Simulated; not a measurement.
**C$_{7}$H$_{12}$ (SMILES CC1=CCCCC1): density, localisation and related maps**

The calculation's input:

```
crystal:
  periodic: [false, false, false]
  atoms:
    - {symbol: C, position_ang: [2.053659, 0.181534, 1.369040]}
    - {symbol: C, position_ang: [0.909410, -0.102363, 0.457018]}
    - {symbol: C, position_ang: [0.995234, -0.103452, -0.872107]}
    - {symbol: C, position_ang: [-0.222886, -0.410884, -1.683600]}
    - {symbol: C, position_ang: [-1.431150, 0.378903, -1.167787]}
    - {symbol: C, position_ang: [-1.562970, 0.340684, 0.365423]}
    - {symbol: C, position_ang: [-0.428880, -0.429025, 1.053908]}
    - {symbol: H, position_ang: [1.838145, 1.040715, 2.013844]}
    - {symbol: H, position_ang: [2.244380, -0.666994, 2.035528]}
    - {symbol: H, position_ang: [2.969149, 0.390864, 0.812744]}
    - {symbol: H, position_ang: [1.936184, 0.114197, -1.369432]}
    - {symbol: H, position_ang: [-0.443913, -1.485847, -1.622540]}
    - {symbol: H, position_ang: [-0.059788, -0.195531, -2.741915]}
    - {symbol: H, position_ang: [-1.319579, 1.415593, -1.495378]}
    - {symbol: H, position_ang: [-2.342005, 0.002401, -1.641123]}
    - {symbol: H, position_ang: [-2.519833, -0.099883, 0.658136]}
    - {symbol: H, position_ang: [-1.566625, 1.362415, 0.753707]}
    - {symbol: H, position_ang: [-0.609412, -1.507289, 0.946291]}
    - {symbol: H, position_ang: [-0.439118, -0.226058, 2.128244]}
basis:
  gaussian: {orbitals: def2-TZVPP}
hamiltonian: {xc: pbe0, dispersion: d4}
output: {orbitals: {seedname: orbitals}}
```

Command:

```sh
dft run in.yaml --threads 2 --pin off --events-out ev --progress --plain --max-ram 31744MiB --backend cuda --devices 0, --max-vram 18GiB
```

Geometry: PBE0-D4/def2-TZVP.

Computed with an electronic-structure code, RKS PBE0-D4/def2-TZVPP.

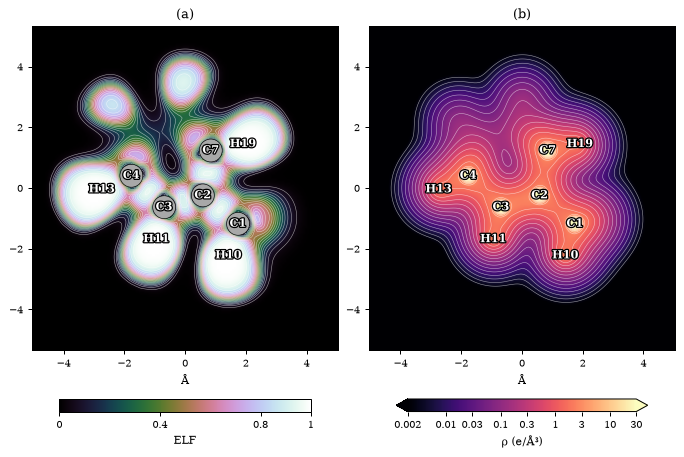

Figure 1. (a) ELF; (b) electron density on the plane of atoms C1, C2 and C7. Grey discs cover the atomic cores in the ELF map.

**What do the fields say about this system?**

The plane passes through C and H nuclei. C–C (1.33 Å): the density is about 2.4 e/Å³ at the midpoint; the ELF peaks at about 0.90 between the atoms: a multiple bond. C–H (1.09 Å): the density is about 2 e/Å³ at the midpoint; the ELF climbs to about 1 towards the hydrogen, as it does in any bond to H; an ordinary covalent bond to hydrogen. C–C (1.49 Å): the density is about 1.8 e/Å³ at the midpoint; the ELF peaks at about 0.95 between the atoms, as expected for a shared electron pair.

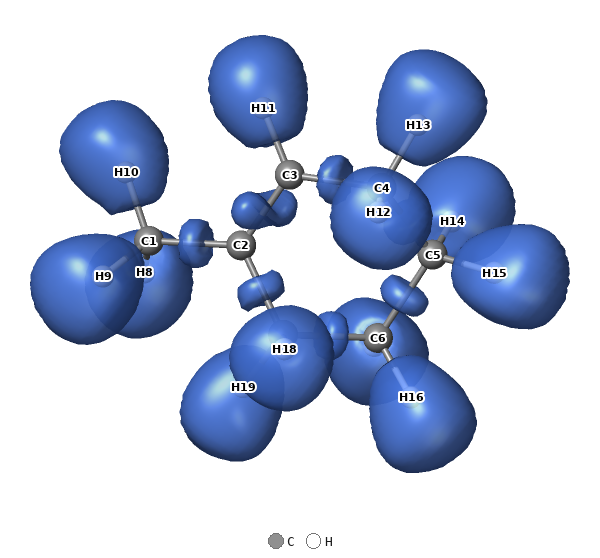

Figure 2. Isosurface of the electron localisation function at 0.85 (blue), seen at an oblique angle. Core shells and regions of very low density are left out.

**Where are the electrons localised?**

The surface consists of seven regions between bonded C–C atoms (shared pairs) and twelve regions around hydrogen nuclei.

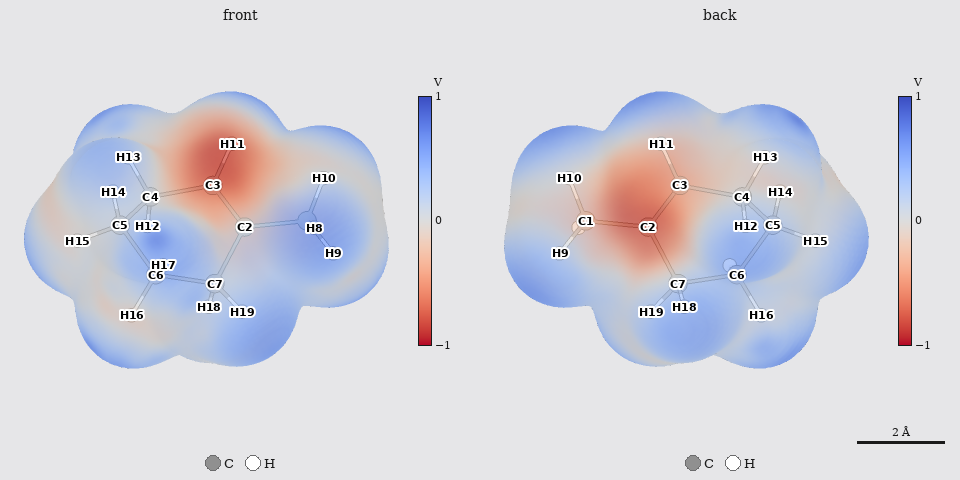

Figure 3. The molecular electrostatic potential painted on the density surface at 0.002 e/bohr³, seen from the front and from behind; the colour scale runs from red (negative) to blue (positive).

**Which sites attract a positive test charge, and which a negative one?**

A positive charge is drawn to the negative regions and a negative charge to the positive ones. The most negative region (about −0.8 V) lies over the π face of C2 and C3, the most positive (about +0.6 V) over the H atoms.

Time and hardware: the PBE0-D4/def2-TZVPP single point behind this (19 atoms in its input) took 3.8 s on one NVIDIA H100 GPU, with 2 threads of AMD EPYC 7R13. The host and GPU were shared, so the time is rough. The program was a development build.
